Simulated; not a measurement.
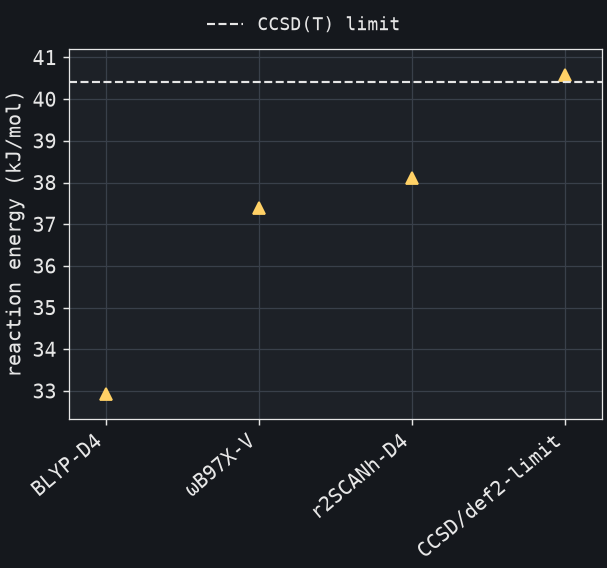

Electronic reaction energy of C₂H₈OSSi ([SiH3]OCCS) + CH₅N (CN) → C₂H₇NS (CNCS) + CH₆OSi (CO[SiH3]) (SMILES in brackets) at several levels (functionals in def2-TZVPP unless a basis is named), isolated molecules at PBE0-D4 triple-zeta geometries, minima by their frequencies, no zero-point or thermal terms. The line is frozen-core CCSD(T) at the basis limit (MP2 extrapolated from triple and quadruple zeta, plus CCSD(T) less MP2 in a smaller set).

### What range do the values span, the line included?

From 32.9 kJ/mol (BLYP-D4) to 40.6 kJ/mol (CCSD/def2-limit).

### Which level comes closest to the line (CCSD(T) limit), and which misses most?

Closest CCSD/def2-limit (40.6 kJ/mol), against 40.4 kJ/mol; farthest BLYP-D4 (32.9 kJ/mol).

Note: one conformer of each flexible molecule.
